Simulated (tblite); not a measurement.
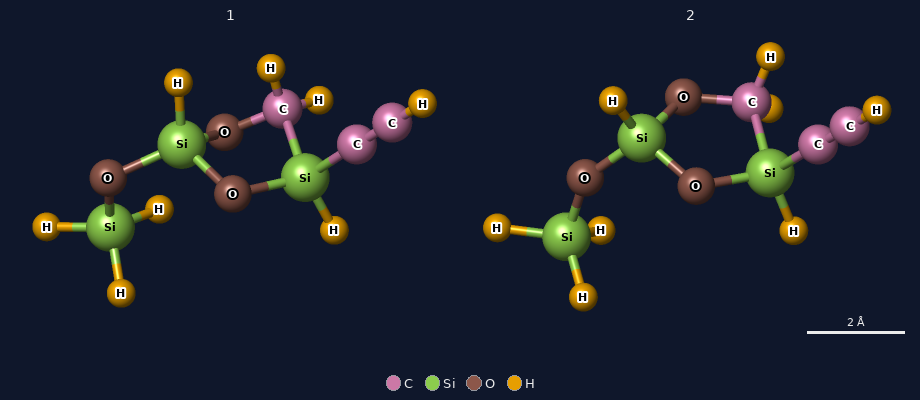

Two geometries of C$_{3}$H$_{8}$O$_{3}$Si$_{3}$, drawn at one scale. One is the start of a relaxation, the other its converged end. Style: ball-and-stick. Shown at a tilt.

These are results of GFN2-xTB geometry optimisation, gas phase (tblite), not measurements. 

**Which geometry has the lower energy?**

Structure 2 is the relaxed one. The atom that moves furthest after the best rigid fit is an H atom (0.92 Å). Largest moves by element: H 0.92 Å, O 0.82 Å, C 0.24 Å, Si 0.22 Å. Some distances before and after: O–Si 1.704 → 1.604 Å, O–Si 1.717 → 1.621 Å, O–Si 1.731 → 1.643 Å, O–Si 1.697 → 1.628 Å. Bond angles that change, for instance: Si–O–Si 110.2° → 146.7°, C–O–Si 101.6° → 117.8°, Si–O–Si 102.2° → 116.0°. Among other motions, torsion angles change about C–O by about 50°, O–Si by about 45°, O–Si by about 40°. The energy falls by 152.7 kJ/mol in 105 geometry steps. The run took 1.7 s on 1 thread of Arm Neoverse N1 (shared host).
